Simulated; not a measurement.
**Run report: ZnCl3, molecular dynamics (part 1 of 5)**

System: ZnCl3, multiplicity 2.
Method: UKS r2SCAN-D4/def2-SVP.

It belongs to a series of runs on one base structure; here: dynamics from the highest image of the converged band.

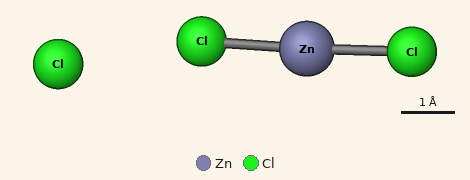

The structure as given in the input (ball-and-stick view, seen at a tilt). Sticks mark near contacts.

Input file:
```yaml
crystal:
  periodic: [false, false, false]
  atoms:
    - { symbol: Zn, position_ang: [-0.026717, -0.041041, 0.035158] }
    - { symbol: Cl, position_ang: [0.144787, 0.222344, 2.109973] }
    - { symbol: Cl, position_ang: [-0.154611, -0.23744, -2.0376] }
    - { symbol: Cl, position_ang: [0.03654, 0.056138, 4.972466] }
magnetization:
  spin_polarized: true
  initial_magnetization: 1
basis:
  gaussian: { orbitals: def2-SVP }
hamiltonian:
  xc: r2scan
  dispersion: d4
md:
  timestep: 0.5
  n_steps: 175
  ensemble: nve
  temperature: 300.0
  initial_velocities: maxwell_boltzmann
  seed: 4156
```

Run on 4 threads of Arm Neoverse V1, 24 GiB of memory available, shared host.

Command:
```bash
dft run input.yaml --threads 4 --pin off --max-ram 5120MiB --backend cpu --events-out ev --progress --plain --runs-dir out
```

The program's output:
```
Engine: dft, aarch64-unknown-linux-gnu
Functional definition: r2SCAN
  parameter k0 = 0.174
  parameter k1 = 0.065
  parameter a1 = 4.9479
  exchange = r2scan_x(k0 = k0, k1 = k1, a1 = a1)
  correlation = r2scan_c
943 factors; their error is unknown
mean field evaluation 1: about -85963.2074 eV, gradient 3.4e1 eV
mean field evaluation 2: about -85947.9777 eV, gradient 6.4e1 eV
mean field evaluation 4: about -85967.3311 eV, gradient 6.7e0 eV
mean field evaluation 8: about -85967.6353 eV, gradient 2.2e-1 eV
mean field evaluation 16: about -85967.5761 eV, gradient 6.3e-3 eV
mean field evaluation 32: about -85967.5761 eV, gradient 6.2e-7 eV
mean field -85967.57606290 eV, -3159.2501493958 hartree, gradient 1.2e-6 eV, S^2 0.752908; 6 other end points of the search recorded, 0 dependent functions left out
the calculation of the forces begins
reference -85967.57608085 eV, -3159.2501500552 hartree; 41, 40 occupied and 44, 45 virtual orbitals, 943 factors
md step     0: t =     0.00 fs  T =   300.0 K  F+E_penalty+E_count = -85967.59929153 eV  E_kin = 0.077556 eV  conserved = -85967.52173553 eV  (170 SCF iters)
these checks for a lower state are left out or cut short: starts, cluster_reference, orbital_swaps, neighbouring_geometries, increment
943 factors; their error is unknown
mean field evaluation 64: about -85967.5759 eV, gradient 3.1e-5 eV
mean field -85967.57592360 eV, -3159.2501442763 hartree, gradient 1.2e-5 eV, S^2 0.752909; 0 other end points of the search recorded, 0 dependent functions left out
the calculation of the forces begins
reference -85967.57594154 eV, -3159.2501449357 hartree; 41, 40 occupied and 44, 45 virtual orbitals, 943 factors
md step     1: t =     0.50 fs  T =   299.4 K  F+E_penalty+E_count = -85967.59914875 eV  E_kin = 0.077413 eV  conserved = -85967.52173553 eV  (42 SCF iters)
[... from here on the SCF iterations and repeated set-up lines of each step are left out, up to the last step ...]
md step     2: t =     1.00 fs  T =   298.9 K  F+E_penalty+E_count = -85967.59899426 eV  E_kin = 0.077259 eV  conserved = -85967.52173552 eV  (42 SCF iters)
md step     3: t =     1.50 fs  T =   298.2 K  F+E_penalty+E_count = -85967.59882816 eV  E_kin = 0.077093 eV  conserved = -85967.52173551 eV  (43 SCF iters)
md step     4: t =     2.00 fs  T =   297.5 K  F+E_penalty+E_count = -85967.59865059 eV  E_kin = 0.076915 eV  conserved = -85967.52173549 eV  (43 SCF iters)
md step     5: t =     2.50 fs  T =   296.8 K  F+E_penalty+E_count = -85967.59846174 eV  E_kin = 0.076726 eV  conserved = -85967.52173548 eV  (42 SCF iters)
md step     6: t =     3.00 fs  T =   296.0 K  F+E_penalty+E_count = -85967.59826183 eV  E_kin = 0.076526 eV  conserved = -85967.52173546 eV  (43 SCF iters)
md step     7: t =     3.50 fs  T =   295.2 K  F+E_penalty+E_count = -85967.59805112 eV  E_kin = 0.076316 eV  conserved = -85967.52173544 eV  (43 SCF iters)
md step     8: t =     4.00 fs  T =   294.3 K  F+E_penalty+E_count = -85967.59782990 eV  E_kin = 0.076094 eV  conserved = -85967.52173542 eV  (43 SCF iters)
md step     9: t =     4.50 fs  T =   293.5 K  F+E_penalty+E_count = -85967.59759850 eV  E_kin = 0.075863 eV  conserved = -85967.52173540 eV  (44 SCF iters)
md step    10: t =     5.00 fs  T =   292.5 K  F+E_penalty+E_count = -85967.59735726 eV  E_kin = 0.075622 eV  conserved = -85967.52173537 eV  (45 SCF iters)
md step    11: t =     5.50 fs  T =   291.5 K  F+E_penalty+E_count = -85967.59710655 eV  E_kin = 0.075371 eV  conserved = -85967.52173535 eV  (53 SCF iters)
md step    12: t =     6.00 fs  T =   290.5 K  F+E_penalty+E_count = -85967.59684675 eV  E_kin = 0.075111 eV  conserved = -85967.52173532 eV  (53 SCF iters)
md step    13: t =     6.50 fs  T =   289.5 K  F+E_penalty+E_count = -85967.59657829 eV  E_kin = 0.074843 eV  conserved = -85967.52173530 eV  (53 SCF iters)
md step    14: t =     7.00 fs  T =   288.4 K  F+E_penalty+E_count = -85967.59630157 eV  E_kin = 0.074566 eV  conserved = -85967.52173527 eV  (52 SCF iters)
md step    15: t =     7.50 fs  T =   287.3 K  F+E_penalty+E_count = -85967.59601705 eV  E_kin = 0.074282 eV  conserved = -85967.52173524 eV  (52 SCF iters)
md step    16: t =     8.00 fs  T =   286.2 K  F+E_penalty+E_count = -85967.59572516 eV  E_kin = 0.073990 eV  conserved = -85967.52173521 eV  (52 SCF iters)
md step    17: t =     8.50 fs  T =   285.1 K  F+E_penalty+E_count = -85967.59542637 eV  E_kin = 0.073691 eV  conserved = -85967.52173518 eV  (51 SCF iters)
md step    18: t =     9.00 fs  T =   283.9 K  F+E_penalty+E_count = -85967.59512113 eV  E_kin = 0.073386 eV  conserved = -85967.52173515 eV  (52 SCF iters)
md step    19: t =     9.50 fs  T =   282.7 K  F+E_penalty+E_count = -85967.59480992 eV  E_kin = 0.073075 eV  conserved = -85967.52173512 eV  (52 SCF iters)
md step    20: t =    10.00 fs  T =   281.4 K  F+E_penalty+E_count = -85967.59449321 eV  E_kin = 0.072758 eV  conserved = -85967.52173509 eV  (51 SCF iters)
md step    21: t =    10.50 fs  T =   280.2 K  F+E_penalty+E_count = -85967.59417147 eV  E_kin = 0.072436 eV  conserved = -85967.52173506 eV  (53 SCF iters)
md step    22: t =    11.00 fs  T =   278.9 K  F+E_penalty+E_count = -85967.59384516 eV  E_kin = 0.072110 eV  conserved = -85967.52173503 eV  (50 SCF iters)
md step    23: t =    11.50 fs  T =   277.7 K  F+E_penalty+E_count = -85967.59351477 eV  E_kin = 0.071780 eV  conserved = -85967.52173505 eV  (51 SCF iters)
md step    24: t =    12.00 fs  T =   276.4 K  F+E_penalty+E_count = -85967.59318064 eV  E_kin = 0.071446 eV  conserved = -85967.52173502 eV  (51 SCF iters)
md step    25: t =    12.50 fs  T =   275.1 K  F+E_penalty+E_count = -85967.59284324 eV  E_kin = 0.071108 eV  conserved = -85967.52173500 eV  (51 SCF iters)
md step    26: t =    13.00 fs  T =   273.7 K  F+E_penalty+E_count = -85967.59250294 eV  E_kin = 0.070768 eV  conserved = -85967.52173497 eV  (52 SCF iters)
md step    27: t =    13.50 fs  T =   272.4 K  F+E_penalty+E_count = -85967.59216009 eV  E_kin = 0.070425 eV  conserved = -85967.52173495 eV  (52 SCF iters)
md step    28: t =    14.00 fs  T =   271.1 K  F+E_penalty+E_count = -85967.59181499 eV  E_kin = 0.070080 eV  conserved = -85967.52173494 eV  (51 SCF iters)
md step    29: t =    14.50 fs  T =   269.7 K  F+E_penalty+E_count = -85967.59146793 eV  E_kin = 0.069733 eV  conserved = -85967.52173492 eV  (50 SCF iters)
md step    30: t =    15.00 fs  T =   268.4 K  F+E_penalty+E_count = -85967.59111913 eV  E_kin = 0.069384 eV  conserved = -85967.52173491 eV  (50 SCF iters)
md step    31: t =    15.50 fs  T =   267.0 K  F+E_penalty+E_count = -85967.59076878 eV  E_kin = 0.069034 eV  conserved = -85967.52173490 eV  (50 SCF iters)
md step    32: t =    16.00 fs  T =   265.7 K  F+E_penalty+E_count = -85967.59041702 eV  E_kin = 0.068682 eV  conserved = -85967.52173489 eV  (50 SCF iters)
md step    33: t =    16.50 fs  T =   264.3 K  F+E_penalty+E_count = -85967.59006397 eV  E_kin = 0.068329 eV  conserved = -85967.52173489 eV  (50 SCF iters)
md step    34: t =    17.00 fs  T =   262.9 K  F+E_penalty+E_count = -85967.58970969 eV  E_kin = 0.067975 eV  conserved = -85967.52173489 eV  (49 SCF iters)
md step    35: t =    17.50 fs  T =   261.6 K  F+E_penalty+E_count = -85967.58935424 eV  E_kin = 0.067619 eV  conserved = -85967.52173493 eV  (49 SCF iters)
md step    36: t =    18.00 fs  T =   260.2 K  F+E_penalty+E_count = -85967.58899750 eV  E_kin = 0.067263 eV  conserved = -85967.52173494 eV  (49 SCF iters)
md step    37: t =    18.50 fs  T =   258.8 K  F+E_penalty+E_count = -85967.58863947 eV  E_kin = 0.066905 eV  conserved = -85967.52173494 eV  (49 SCF iters)
md step    38: t =    19.00 fs  T =   257.4 K  F+E_penalty+E_count = -85967.58828016 eV  E_kin = 0.066545 eV  conserved = -85967.52173508 eV  (49 SCF iters)
md step    39: t =    19.50 fs  T =   256.0 K  F+E_penalty+E_count = -85967.58791918 eV  E_kin = 0.066184 eV  conserved = -85967.52173509 eV  (49 SCF iters)
md step    40: t =    20.00 fs  T =   254.6 K  F+E_penalty+E_count = -85967.58755646 eV  E_kin = 0.065821 eV  conserved = -85967.52173511 eV  (49 SCF iters)
md step    41: t =    20.50 fs  T =   253.2 K  F+E_penalty+E_count = -85967.58719181 eV  E_kin = 0.065457 eV  conserved = -85967.52173513 eV  (49 SCF iters)
md step    42: t =    21.00 fs  T =   251.8 K  F+E_penalty+E_count = -85967.58682496 eV  E_kin = 0.065090 eV  conserved = -85967.52173514 eV  (49 SCF iters)
md step    43: t =    21.50 fs  T =   250.3 K  F+E_penalty+E_count = -85967.58645562 eV  E_kin = 0.064720 eV  conserved = -85967.52173517 eV  (49 SCF iters)
md step    44: t =    22.00 fs  T =   248.9 K  F+E_penalty+E_count = -85967.58608351 eV  E_kin = 0.064348 eV  conserved = -85967.52173519 eV  (49 SCF iters)
md step    45: t =    22.50 fs  T =   247.5 K  F+E_penalty+E_count = -85967.58570826 eV  E_kin = 0.063973 eV  conserved = -85967.52173521 eV  (49 SCF iters)
md step    46: t =    23.00 fs  T =   246.0 K  F+E_penalty+E_count = -85967.58532955 eV  E_kin = 0.063594 eV  conserved = -85967.52173524 eV  (48 SCF iters)
md step    47: t =    23.50 fs  T =   244.5 K  F+E_penalty+E_count = -85967.58494698 eV  E_kin = 0.063212 eV  conserved = -85967.52173526 eV  (48 SCF iters)
md step    48: t =    24.00 fs  T =   243.0 K  F+E_penalty+E_count = -85967.58456019 eV  E_kin = 0.062825 eV  conserved = -85967.52173529 eV  (48 SCF iters)
md step    49: t =    24.50 fs  T =   241.5 K  F+E_penalty+E_count = -85967.58416878 eV  E_kin = 0.062433 eV  conserved = -85967.52173531 eV  (48 SCF iters)
md step    50: t =    25.00 fs  T =   240.0 K  F+E_penalty+E_count = -85967.58377235 eV  E_kin = 0.062037 eV  conserved = -85967.52173534 eV  (48 SCF iters)
md step    51: t =    25.50 fs  T =   238.4 K  F+E_penalty+E_count = -85967.58337054 eV  E_kin = 0.061635 eV  conserved = -85967.52173536 eV  (49 SCF iters)
md step    52: t =    26.00 fs  T =   236.8 K  F+E_penalty+E_count = -85967.58296295 eV  E_kin = 0.061228 eV  conserved = -85967.52173539 eV  (48 SCF iters)
md step    53: t =    26.50 fs  T =   235.2 K  F+E_penalty+E_count = -85967.58254922 eV  E_kin = 0.060814 eV  conserved = -85967.52173541 eV  (48 SCF iters)
md step    54: t =    27.00 fs  T =   233.6 K  F+E_penalty+E_count = -85967.58212899 eV  E_kin = 0.060394 eV  conserved = -85967.52173543 eV  (48 SCF iters)
md step    55: t =    27.50 fs  T =   232.0 K  F+E_penalty+E_count = -85967.58170195 eV  E_kin = 0.059967 eV  conserved = -85967.52173545 eV  (44 SCF iters)
md step    56: t =    28.00 fs  T =   230.3 K  F+E_penalty+E_count = -85967.58126779 eV  E_kin = 0.059532 eV  conserved = -85967.52173547 eV  (47 SCF iters)
md step    57: t =    28.50 fs  T =   228.6 K  F+E_penalty+E_count = -85967.58082622 eV  E_kin = 0.059091 eV  conserved = -85967.52173549 eV  (46 SCF iters)
md step    58: t =    29.00 fs  T =   226.8 K  F+E_penalty+E_count = -85967.58037699 eV  E_kin = 0.058641 eV  conserved = -85967.52173550 eV  (47 SCF iters)
md step    59: t =    29.50 fs  T =   225.1 K  F+E_penalty+E_count = -85967.57991990 eV  E_kin = 0.058184 eV  conserved = -85967.52173551 eV  (45 SCF iters)
md step    60: t =    30.00 fs  T =   223.3 K  F+E_penalty+E_count = -85967.57945475 eV  E_kin = 0.057719 eV  conserved = -85967.52173552 eV  (45 SCF iters)
md step    61: t =    30.50 fs  T =   221.4 K  F+E_penalty+E_count = -85967.57898140 eV  E_kin = 0.057246 eV  conserved = -85967.52173553 eV  (44 SCF iters)
md step    62: t =    31.00 fs  T =   219.6 K  F+E_penalty+E_count = -85967.57849974 eV  E_kin = 0.056764 eV  conserved = -85967.52173554 eV  (49 SCF iters)
md step    63: t =    31.50 fs  T =   217.7 K  F+E_penalty+E_count = -85967.57800969 eV  E_kin = 0.056274 eV  conserved = -85967.52173554 eV  (45 SCF iters)
md step    64: t =    32.00 fs  T =   215.8 K  F+E_penalty+E_count = -85967.57751124 eV  E_kin = 0.055776 eV  conserved = -85967.52173554 eV  (47 SCF iters)
md step    65: t =    32.50 fs  T =   213.8 K  F+E_penalty+E_count = -85967.57700439 eV  E_kin = 0.055269 eV  conserved = -85967.52173553 eV  (45 SCF iters)
md step    66: t =    33.00 fs  T =   211.8 K  F+E_penalty+E_count = -85967.57648922 eV  E_kin = 0.054754 eV  conserved = -85967.52173553 eV  (47 SCF iters)
md step    67: t =    33.50 fs  T =   209.8 K  F+E_penalty+E_count = -85967.57596582 eV  E_kin = 0.054230 eV  conserved = -85967.52173552 eV  (145 SCF iters)
md step    68: t =    34.00 fs  T =   207.7 K  F+E_penalty+E_count = -85967.57543435 eV  E_kin = 0.053699 eV  conserved = -85967.52173551 eV  (47 SCF iters)
md step    69: t =    34.50 fs  T =   205.6 K  F+E_penalty+E_count = -85967.57489500 eV  E_kin = 0.053160 eV  conserved = -85967.52173549 eV  (48 SCF iters)
md step    70: t =    35.00 fs  T =   203.5 K  F+E_penalty+E_count = -85967.57434803 eV  E_kin = 0.052613 eV  conserved = -85967.52173548 eV  (47 SCF iters)
md step    71: t =    35.50 fs  T =   201.4 K  F+E_penalty+E_count = -85967.57379370 eV  E_kin = 0.052058 eV  conserved = -85967.52173546 eV  (45 SCF iters)
md step    72: t =    36.00 fs  T =   199.2 K  F+E_penalty+E_count = -85967.57323227 eV  E_kin = 0.051497 eV  conserved = -85967.52173536 eV  (48 SCF iters)
md step    73: t =    36.50 fs  T =   197.0 K  F+E_penalty+E_count = -85967.57266423 eV  E_kin = 0.050929 eV  conserved = -85967.52173533 eV  (45 SCF iters)
md step    74: t =    37.00 fs  T =   194.8 K  F+E_penalty+E_count = -85967.57208992 eV  E_kin = 0.050355 eV  conserved = -85967.52173530 eV  (47 SCF iters)
md step    75: t =    37.50 fs  T =   192.5 K  F+E_penalty+E_count = -85967.57150977 eV  E_kin = 0.049774 eV  conserved = -85967.52173527 eV  (47 SCF iters)
md step    76: t =    38.00 fs  T =   190.3 K  F+E_penalty+E_count = -85967.57092423 eV  E_kin = 0.049189 eV  conserved = -85967.52173524 eV  (46 SCF iters)
md step    77: t =    38.50 fs  T =   188.0 K  F+E_penalty+E_count = -85967.57033380 eV  E_kin = 0.048599 eV  conserved = -85967.52173521 eV  (49 SCF iters)
md step    78: t =    39.00 fs  T =   185.7 K  F+E_penalty+E_count = -85967.56973899 eV  E_kin = 0.048004 eV  conserved = -85967.52173518 eV  (48 SCF iters)
md step    79: t =    39.50 fs  T =   183.4 K  F+E_penalty+E_count = -85967.56914034 eV  E_kin = 0.047405 eV  conserved = -85967.52173514 eV  (49 SCF iters)
md step    80: t =    40.00 fs  T =   181.0 K  F+E_penalty+E_count = -85967.56853841 eV  E_kin = 0.046803 eV  conserved = -85967.52173511 eV  (46 SCF iters)
md step    81: t =    40.50 fs  T =   178.7 K  F+E_penalty+E_count = -85967.56793378 eV  E_kin = 0.046199 eV  conserved = -85967.52173507 eV  (47 SCF iters)
md step    82: t =    41.00 fs  T =   176.4 K  F+E_penalty+E_count = -85967.56732703 eV  E_kin = 0.045592 eV  conserved = -85967.52173503 eV  (46 SCF iters)
md step    83: t =    41.50 fs  T =   174.0 K  F+E_penalty+E_count = -85967.56671877 eV  E_kin = 0.044984 eV  conserved = -85967.52173500 eV  (47 SCF iters)
md step    84: t =    42.00 fs  T =   171.6 K  F+E_penalty+E_count = -85967.56610958 eV  E_kin = 0.044375 eV  conserved = -85967.52173496 eV  (48 SCF iters)
md step    85: t =    42.50 fs  T =   169.3 K  F+E_penalty+E_count = -85967.56550007 eV  E_kin = 0.043765 eV  conserved = -85967.52173492 eV  (49 SCF iters)
md step    86: t =    43.00 fs  T =   166.9 K  F+E_penalty+E_count = -85967.56489082 eV  E_kin = 0.043156 eV  conserved = -85967.52173489 eV  (49 SCF iters)
md step    87: t =    43.50 fs  T =   164.6 K  F+E_penalty+E_count = -85967.56428242 eV  E_kin = 0.042548 eV  conserved = -85967.52173485 eV  (47 SCF iters)
md step    88: t =    44.00 fs  T =   162.2 K  F+E_penalty+E_count = -85967.56367543 eV  E_kin = 0.041941 eV  conserved = -85967.52173482 eV  (49 SCF iters)
md step    89: t =    44.50 fs  T =   159.9 K  F+E_penalty+E_count = -85967.56307042 eV  E_kin = 0.041336 eV  conserved = -85967.52173478 eV  (47 SCF iters)
md step    90: t =    45.00 fs  T =   157.6 K  F+E_penalty+E_count = -85967.56246790 eV  E_kin = 0.040733 eV  conserved = -85967.52173475 eV  (46 SCF iters)
md step    91: t =    45.50 fs  T =   155.2 K  F+E_penalty+E_count = -85967.56186840 eV  E_kin = 0.040134 eV  conserved = -85967.52173472 eV  (46 SCF iters)
md step    92: t =    46.00 fs  T =   152.9 K  F+E_penalty+E_count = -85967.56127240 eV  E_kin = 0.039538 eV  conserved = -85967.52173470 eV  (47 SCF iters)
md step    93: t =    46.50 fs  T =   150.6 K  F+E_penalty+E_count = -85967.56068036 eV  E_kin = 0.038946 eV  conserved = -85967.52173467 eV  (46 SCF iters)
md step    94: t =    47.00 fs  T =   148.4 K  F+E_penalty+E_count = -85967.56009270 eV  E_kin = 0.038358 eV  conserved = -85967.52173465 eV  (48 SCF iters)
md step    95: t =    47.50 fs  T =   146.1 K  F+E_penalty+E_count = -85967.55950982 eV  E_kin = 0.037775 eV  conserved = -85967.52173462 eV  (47 SCF iters)
md step    96: t =    48.00 fs  T =   143.9 K  F+E_penalty+E_count = -85967.55893209 eV  E_kin = 0.037197 eV  conserved = -85967.52173460 eV  (48 SCF iters)
md step    97: t =    48.50 fs  T =   141.7 K  F+E_penalty+E_count = -85967.55835983 eV  E_kin = 0.036625 eV  conserved = -85967.52173459 eV  (47 SCF iters)
md step    98: t =    49.00 fs  T =   139.5 K  F+E_penalty+E_count = -85967.55779332 eV  E_kin = 0.036059 eV  conserved = -85967.52173457 eV  (47 SCF iters)
md step    99: t =    49.50 fs  T =   137.3 K  F+E_penalty+E_count = -85967.55723283 eV  E_kin = 0.035498 eV  conserved = -85967.52173456 eV  (47 SCF iters)
md step   100: t =    50.00 fs  T =   135.2 K  F+E_penalty+E_count = -85967.55667856 eV  E_kin = 0.034944 eV  conserved = -85967.52173455 eV  (45 SCF iters)
md step   101: t =    50.50 fs  T =   133.1 K  F+E_penalty+E_count = -85967.55613068 eV  E_kin = 0.034396 eV  conserved = -85967.52173454 eV  (46 SCF iters)
md step   102: t =    51.00 fs  T =   131.0 K  F+E_penalty+E_count = -85967.55558932 eV  E_kin = 0.033855 eV  conserved = -85967.52173453 eV  (45 SCF iters)
md step   103: t =    51.50 fs  T =   128.9 K  F+E_penalty+E_count = -85967.55505458 eV  E_kin = 0.033320 eV  conserved = -85967.52173453 eV  (46 SCF iters)
md step   104: t =    52.00 fs  T =   126.8 K  F+E_penalty+E_count = -85967.55452651 eV  E_kin = 0.032792 eV  conserved = -85967.52173453 eV  (48 SCF iters)
md step   105: t =    52.50 fs  T =   124.8 K  F+E_penalty+E_count = -85967.55400511 eV  E_kin = 0.032271 eV  conserved = -85967.52173453 eV  (46 SCF iters)
md step   106: t =    53.00 fs  T =   122.8 K  F+E_penalty+E_count = -85967.55349036 eV  E_kin = 0.031756 eV  conserved = -85967.52173453 eV  (45 SCF iters)
md step   107: t =    53.50 fs  T =   120.9 K  F+E_penalty+E_count = -85967.55298220 eV  E_kin = 0.031248 eV  conserved = -85967.52173454 eV  (47 SCF iters)
md step   108: t =    54.00 fs  T =   118.9 K  F+E_penalty+E_count = -85967.55248052 eV  E_kin = 0.030746 eV  conserved = -85967.52173455 eV  (46 SCF iters)
```

Cost: the r2SCAN-D4/def2-SVP dynamics run behind this (4 atoms in its input) took 19 min on 4 threads of Arm Neoverse V1. The machine was shared, and the program was a development build.
